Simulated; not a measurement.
# Charge state −1 of Si_Ga in GaN (F-43m), part 2 of 2

Wanted: the geometry of Si_Ga at charge −1 in GaN (F-43m), and the states that it brings. We take a cell of 54 host atoms with 1 Ga taken out and 1 Si put in.

Plane-wave PAW DFT, r2SCAN; relaxation and single points of a defect supercell at fixed charge in a uniform background.

So far: The starting structure; Relaxation, r2SCAN.

### 2. Relaxation, r2SCAN (continued)

Level of this step: plane-wave PAW DFT, r2SCAN; relaxation of all atoms of a defect supercell at fixed charge in a uniform background; PAW set soft_1.

Step by step:

```tsv
step	energy less that of the first step (eV)	largest force component (eV/Å)
1	0.0000	2.2381
2	-1.5517	1.6760
3	-2.3927	0.1492
4	-2.4041	0.0346
5	-2.4046	0.0263
6	-2.4046	0.0034
```

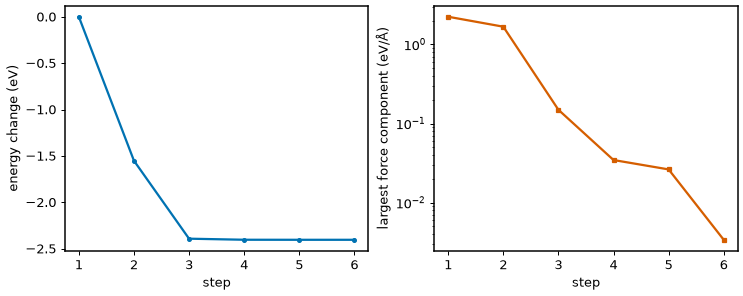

Energy and largest force along the relaxation.

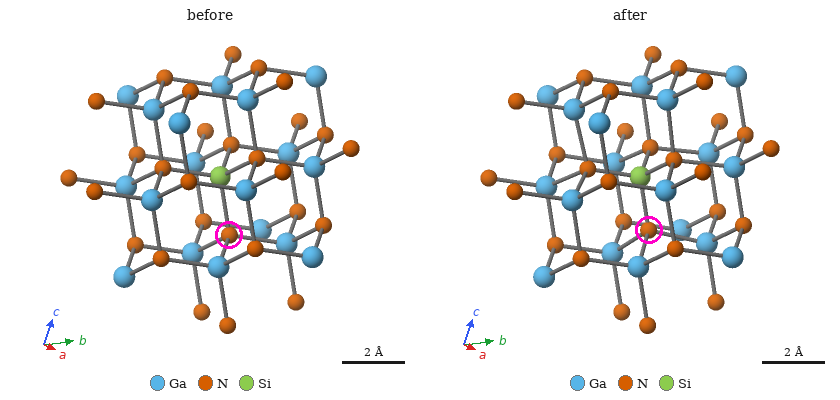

Before and after: the atoms that start within 5 Å of the centre. N34, which moves most, is ringed if it is among them.

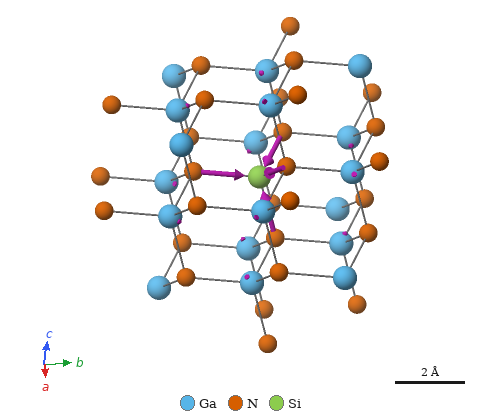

Displacements in the relaxation from the typed sites near the centre, exaggerated, the mean shift taken out; the longest in the cell stands for 0.17 Å.

The atoms that moved most (Å, from the sites as typed, ahead of the random displacement, the mean shift of all atoms taken out):

```tsv
atom	dx	dy	dz	length
N34	0.096	0.096	-0.096	0.167
N30	0.096	-0.096	0.096	0.166
N18	-0.096	0.096	0.096	0.166
N36	-0.096	-0.096	-0.096	0.166
Ga31	-0.004	-0.004	-0.013	0.015
Ga23	-0.004	-0.013	-0.004	0.015
Ga53	-0.013	-0.004	-0.004	0.015
Ga17	-0.013	0.003	0.003	0.014
```

The largest force component ends at 0.0034 eV/Å, within the tolerance of 0.02 eV/Å. The energy fell by 2.40 eV, counted from the randomly displaced start.

Neighbours of Si35 at the end:

```tsv
atom	distance (Å)
N34	1.781
N30	1.781
N18	1.781
N36	1.783
Ga17	3.175
Ga29	3.175
Ga13	3.175
Ga5	3.175
Ga33	3.175
Ga25	3.176
Ga47	3.176
Ga51	3.176
Ga21	3.176
Ga53	3.176
Ga23	3.176
Ga31	3.176
```

### 3. Single point

This run also reports how far each state near the gap is spread.

Input file qm1.point/input.yaml:

```yaml
crystal:
  checkpoint: "../qm1.relax.run"
  host: checkpoint
total_charge: -1
basis:
  ecutwfc: 500
  xc_grid: 2
hamiltonian:
  xc: r2scan
  pseudopotentials: { kind: paw, paw: { folder: soft_1 } }
kpoints:
  mp_grid: { grid: [2, 2, 2], shift: [0.5, 0.5, 0.5] }
scf:
  occupations: { method: fixed }
  max_iter: 60
output:
  forces: true
  eigenvalues: true
  charged_corrections:
    epsilon: 6.0
    static_epsilon: 10.56
    defect_position: [0.333333, 0.666667, 0.666667]
  eigenstates: { localisation: true }
  populations: true
  band_densities: [{ bands: [v1, v1] }, { bands: [c1, c1] }]
  write_density: true
  write_potential: true
  volumetric_format: npy
checkpoint:
  read: "../qm1.relax.run"
  write: "../qm1.point.run"
  compress: false
  write_wavefunctions: false
  write_every: 100000
```

Run with:

```
$ dft run input.yaml --threads 4 --pin off --max-ram 15073MiB --backend cpu --events-out ev --progress --plain --runs-dir out
```

Numbers of over 12 decimals in the logs are rounded to 6 here.

What it wrote:

```text
[...]
Warning: the atoms were moved onto the symmetric positions of the space group found under crystal.symmetry.tolerance 1.0e-5 (fractional; [...]
Warning: checkpoint.read: the run can stay near the saved state's solution: 46 site(s) moved relative to the saved geometry (max |Δs| = 6.475e-6 fractional); [...]
crystal.checkpoint: the structure is that of <dir>, a `relax` run, at its step 6: its result, under r2scan at a charge of -1 e; 54 atoms read, 0 with a starting moment; crystal.structure_sha256 for this input is
[...]
Crystal: 54 atoms, lattice volume = 614.353 Å³
Basis set: ecut = 500 eV, 15593 PW (Γ), exchange–correlation on 144×144×144 points (8 copies of the dense FFT grid, shifted against one another)
Bands: 293, of which v1, the nominal top of the filled ones, is band 239 counted from 1 (238 counted from 0)
Symmetry: 2 space group operations
[...]
k-points: 3 of 8 (time reversal used)
[...]
SCF iter   1: F=—  HF=-109597.463493 eV  |F-HF|=—  |Δ(HF+E_count)|=         —  Δρ=1.82e-6  dr2=1.49e-8  dr2_τ=5.19e-7  ethr=9.75e-8  ⟨swp⟩=4.0  Hψ=5124  notcnv=0  defer=155
eigensolver tolerance schedule: the retry pair's looser diagonalisation over-reported the residual by 31263.93 of it (diagonalisation noise at 57.30 of the residual, at the tolerance the schedule requests for it); [...]
[...]
SCF iter   2: F=—  HF=-109597.463268 eV  |F-HF|=—  |Δ(HF+E_count)|=   2.26e-4  Δρ=1.15e-6  dr2=6.37e-9  dr2_τ=1.87e-10  ethr=3.12e-12  ⟨swp⟩=15.7  Hψ=7460  notcnv=0
SCF iter   3: F=-109597.463268 eV  HF=-109597.463268 eV  |F-HF|=7.71e-10  |Δ(HF+E_count)|=   2.59e-9  Δρ=4.84e-7  dr2=1.28e-9  dr2_τ=7.32e-11  ethr=1.33e-12  ⟨swp⟩=5.0  Hψ=4572  notcnv=0
SCF 1 converged in 3 iterations: F = -109597.463268 eV  dr2 = 1.28e-9
[...]
SCF converged after 3 iterations
Free energy (F): -109597.463268 eV
[...]
Internal energy: -109597.463268 eV  (E = F + TS)
E sigma→0 (E₀):  -109597.463268 eV
Fermi energy:    13.127443 eV
[...]
--- Forces (eV/Å), atoms counted from 1 ---
  atom   1  Ga     0.00021431     0.00028869     0.00003367
  atom   2  N     -0.00013508     0.00026491    -0.00000747
  [... 15 atoms left out ...]
  atom  18  N     -0.00132371     0.00031374     0.00300842
  [... 6 atoms left out ...]
  atom  25  Ga     0.00047631     0.00240254    -0.00203467
  [... 3 atoms left out ...]
  atom  29  Ga    -0.00175861    -0.00014975    -0.00151244
  atom  30  N      0.00031374    -0.00132371     0.00300842
  atom  31  Ga     0.00062688     0.00062688    -0.00057856
  [... 2 atoms left out ...]
  atom  34  N     -0.00008822    -0.00008822     0.00176962
  atom  35  Si     0.00074070     0.00074070    -0.00260381
  atom  36  N     -0.00061247    -0.00061247     0.00215154
  [... 10 atoms left out ...]
  atom  47  Ga    -0.00058190     0.00071745    -0.00041084
  [... 5 atoms left out ...]
  atom  53  Ga     0.00013041    -0.00091157    -0.00072885
  [... 1 atom left out ...]
  max |Σ_I F_I| component: 2.72e-3 eV/Å
--- Charged-cell corrections in eV (Makov–Payne, q = -1.000 e, ε = 6.000 of the electrons, 10.560 with the ions) ---
[...]
E_corr1          = +0.407697  (monopole, q²α_M/2εL)
  F Makov-Payne    = n/a  (the rows are of the electrons' constant alone; dft place-levels tells what screens the charge)
[...]
--- Band table (eV) ---
[...]
[... further k-points left out ...]
--- Löwdin populations: 54 sites ---
  site symbol       q [e]
     0     Ga     12.1946
     1      N      5.8204
  [... 15 atoms left out ...]
    17      N      5.8332
  [... 6 atoms left out ...]
    24     Ga     12.2060
  [... 3 atoms left out ...]
    28     Ga     12.2082
    29      N      5.8332
    30     Ga     12.2066
  [... 2 atoms left out ...]
    33      N      5.8332
    34     Si      2.6514
    35      N      5.8334
  [... 10 atoms left out ...]
    46     Ga     12.2060
  [... 5 atoms left out ...]
    52     Ga     12.2066
  [... 1 atom left out ...]
  spilling = 0.001932 (of n_electrons = 478.000000)
--- Band densities, each state counted as filled ---
  window                                       electrons  max residual (eV)  cut levels
  bands: [v1, v1]                               2.000000             1.9e-9           0
  bands: [c1, c1]                               2.000000             5.4e-5           0
```

Run time: 67 s. Hardware: 4 threads of Arm Neoverse V1, shared host; peak memory 3.4 GiB.

From eigenstates.tsv, first k-point; energies on the run's zero. The participation number counts the atoms that a state is spread over, of 54; bands count from 0.

```tsv
spin	band	energy (eV)	occupation	participation	largest share on	share
both	233	8.621	2.00	31.3	N22	0.05
both	234	8.816	2.00	34.4	N42	0.05
both	235	8.816	2.00	34.4	N38	0.05
both	236	9.274	2.00	31.6	N40	0.05
both	237	9.274	2.00	31.6	N2	0.05
both	238	12.118	2.00	52.9	N20	0.02
both	239	13.743	0.00	46.3	Si35	0.04
both	240	13.806	0.00	45.7	Si35	0.04
both	241	13.806	0.00	45.7	Si35	0.04
both	242	13.972	0.00	52.2	Ga23	0.03
both	243	14.360	0.00	45.8	N36	0.04
```

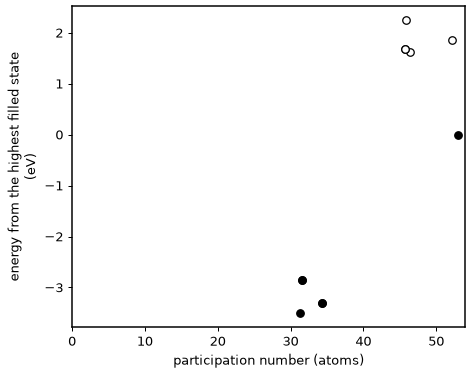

States next to the filling edge at the first k-point: energy against spread. Filled marks are occupied, open marks empty.

Under r2SCAN at the first k-point of a 2×2×2 shifted mesh, the highest filled state is spread over 53 of 54 atoms, and the lowest empty one, 1.62 eV above it, is spread over 46 of 54 atoms.

Löwdin populations of the atoms near the centre, and their excess over far atoms of the same element, which can also hold differences between inequivalent host sites (the log counts sites from 0):

```tsv
atom	distance from the centre (Å)	electrons	excess
Si35	0.01	2.651	-
N30	1.78	5.833	0.015
N36	1.78	5.833	0.015
N34	1.78	5.833	0.015
N18	1.79	5.833	0.015
Ga47	3.17	12.206	0.008
Ga25	3.17	12.206	0.008
Ga53	3.17	12.207	0.009
```

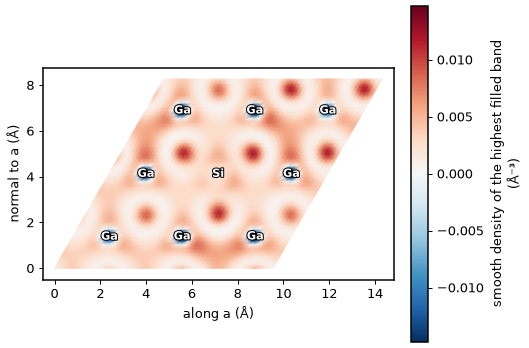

Smooth density of the highest filled band in the ac plane at fractional y = 0.667, through the centre, with atoms of Ga and Si within 0.45 Å of it.

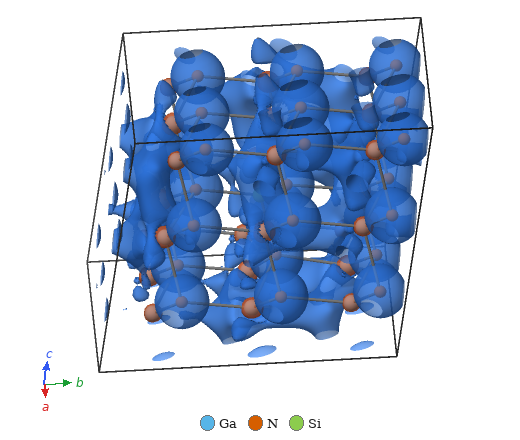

Surfaces of smooth density of the highest filled band = ±0.0048 Å⁻³, which hold about 50 % of the integral of its size. The two colours are the two signs.

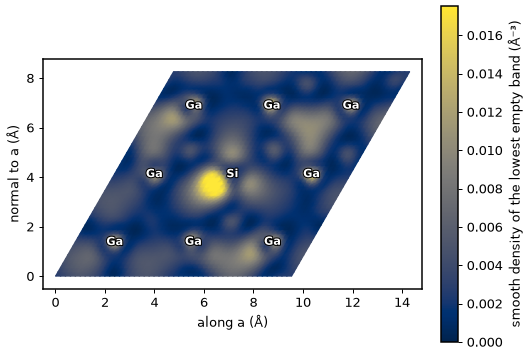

Smooth density of the lowest empty band in the ac plane at fractional y = 0.667, through the centre, with atoms of Ga and Si within 0.45 Å of it.

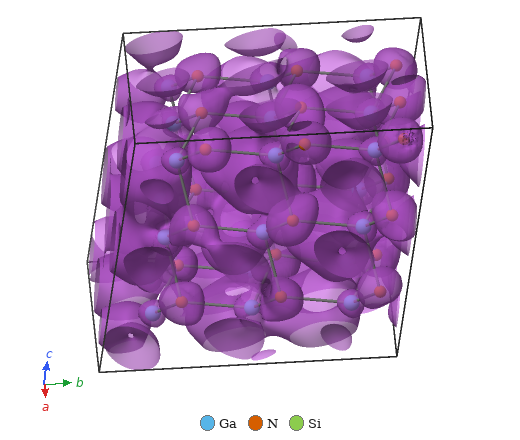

Surface of smooth density of the lowest empty band = 0.0032 Å⁻³, which holds about 70 % of the integral of its size.

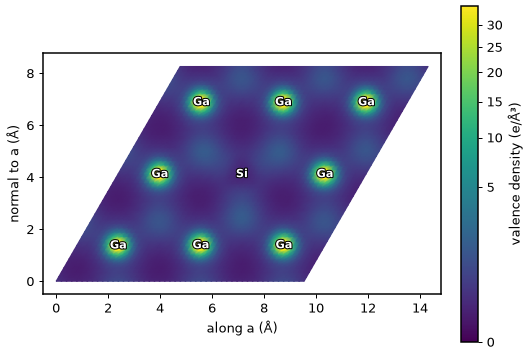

Valence density in the ac plane at fractional y = 0.667, through the centre, with atoms of Ga and Si within 0.45 Å of it. It is the smooth field of the valence electrons, not physical close to the nuclei. The colour scale is stretched toward low values.

### 4. What came out

| Item | Value |
| --- | --- |
| charge | −1 |
| total moment | none, the run has no spin polarisation |
| energy gained in the first finished relaxation of this state as set up | 2.40 eV, from the randomly displaced start |
| largest displacement from the ideal sites | 0.17 Å |
| neighbours of Si35 | N 1.78, N 1.78, N 1.78, N 1.78, Ga 3.18, Ga 3.18, Ga 3.18, Ga 3.18, Ga 3.18, Ga 3.18, Ga 3.18, Ga 3.18, Ga 3.18, Ga 3.18 Å |
| move of Si35 off its site | 0.00 Å |
| highest filled state at the first k-point | spread over 53 of 54 atoms |
| lowest empty state at the first k-point | 1.62 eV above it, spread over 46 of 54 atoms |

**Reading.** At charge −1 the cell relaxes by 2.40 eV from its start (a figure that depends in part on that start) in its first finished relaxation; after the last one (r2SCAN) atoms stand up to 0.17 Å from the ideal sites; at the first k-point the highest filled state is spread over 53 of 54 atoms and the lowest empty one lies 1.62 eV above it. The energy fell by 2.405 eV from the randomly displaced start; against the sites as typed, N34 ends farthest off, by 0.17 Å, once the mean shift is taken out. What this leaves open: r2SCAN makes the gap too small and tends to spread out bound carriers.

[Logs are printed without paths, hosts, clocks, repeated set-up lines and the standing remarks that a program may print on its own settings, such as how far it seeks lower states.]

[Hosts, paths, dates, database ids (printed as entryN), source tags and the programs' standing remarks are cut or masked in the printed files.]

[A defect's name tells the site on which it was built; relaxed atoms can leave that site.]

[For some hosts the program warned that the k-mesh of the response run may be too coarse for force constants and the static dielectric constant; such warnings are not shown here.]
